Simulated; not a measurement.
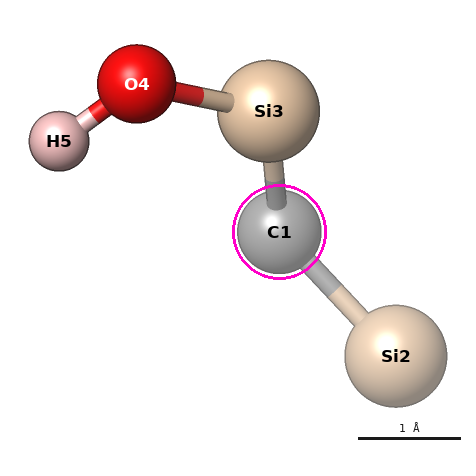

Orthographic view. Depth is shown by fading: the farther an atom, the more it takes the colour of the background. The species is neutral and a spin doublet. The computed structure is the end point of a PBE0-D4/def2-TZVP optimisation. No frequency run is at hand to confirm it as a minimum.

> Which atoms are bonded to the circled atom?

The circled atom is C1; it is bonded to Si2, Si3.

> Of C1 and Si3, which is nearer the viewer?

Si3; the bond to C1 points away from the viewer, so it looks shorter than its 1.71 Å.

> What is the shortest path along bonds from the circled atom to H5?

C1–Si3–O4–H5, 3 bonds; through space the two are 3.10 Å apart.

Timing: the PBE0-D4/def2-TZVP run behind this (5 atoms in its input) took 71 s on 2 threads of Intel Xeon 6975P-C. The host was shared with other jobs. The program was a development build.
